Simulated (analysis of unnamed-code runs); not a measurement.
# Configuration-coordinate diagram: V_O in Li₂O

An O vacancy (V_O) in Li₂O (Fm3̄m), in a supercell of 72 atoms, LDA. The upper curve is the defect before it captures an electron that waits at the conduction-band edge, the lower one after the capture. Points are runs on the straight line between the two relaxed structures, lines harmonic fits. The two panels have one scale, with a break between them.

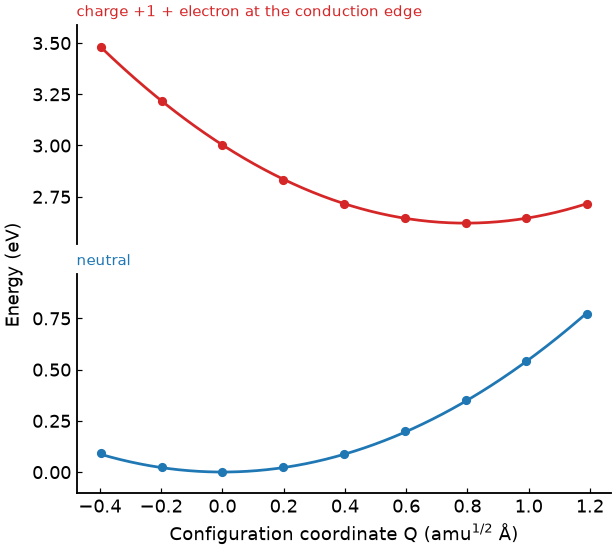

The two minima lie 0.79 amu¹ᐟ² Å apart, and the upper one is 2.62 eV higher. That 2.62 eV is the energy set free when the electron is captured; LDA makes gaps too small as a rule, so the true one is probably larger. The curves stay far apart near the minima, so no thermal barrier can be read off; the rate hangs on how far the vibrational states of the two overlap. The curvatures amount to vibrations of 68 meV below and 71 meV above; with the relaxation energies of 0.35 and 0.38 eV this gives Huang–Rhys factors of 5.2 and 5.3. The diagram follows a single effective mode.

Values given without a source come from calculations.

Wall times in the study that this comes from, which may hold more runs than are used here, all on 4 threads of Intel Xeon Platinum 8488C (Sapphire Rapids), shared host:

| run | level | formula | atoms | charge | k-mesh | cutoff | runs | wall time |
| --- | --- | --- | --- | --- | --- | --- | --- | --- |
| relaxation of atoms | LDA | Li2O | 72 | 0 | 1×1×1 | 420 eV | 2 | 6 to 13 s each |
| relaxation of atoms | LDA, spin-polarised | Li48O23 | 71 | +1 | 1×1×1 | 420 eV | 1 | 17 s |
| relaxation of atoms | LDA | Li48O23 | 71 | 0 | 1×1×1 | 420 eV | 1 | 9.9 s |
| relaxation of atoms | LDA | Li2O | 36 | 0 | 1×1×2 | 420 eV | 1 | 3.2 s |
| SCF and fields at the nuclei | LDA, spin-polarised | Li48O23 | 71 | +1 | 1×1×1 | 420 eV | 1 | 13 s |
| SCF | LDA | Li48O23 | 71 | 0 | 1×1×1 | 420 eV | 2 | 2.2 to 3.2 s each |
| write-host-input (post-processing) | LDA | Li2O | 3 | 0 | – | – | 1 | 0.3 s |
| SCF | LDA | Li2O | 36 | 0 | 1×1×2 | 420 eV | 1 | 1.5 s |
| SCF and bands | LDA | Li2O | 3 | 0 | 11×11×11 | 420 eV | 1 | 1.2 s |
| place-levels (post-processing) | LDA | Li48O23 | 71 | 0 | – | – | 1 | 0.23 s |
| SCF, from a saved state | LDA, spin-polarised | Li48O23 | 71 | +1 | 1×1×1 | 420 eV | 9 | 2.3 to 8.9 s each |
| SCF, from a saved state | LDA | Li48O23 | 71 | 0 | 1×1×1 | 420 eV | 9 | 1.3 to 3.6 s each |

Each time is that of one step. Some steps read the files of earlier runs, which need not all be listed here.
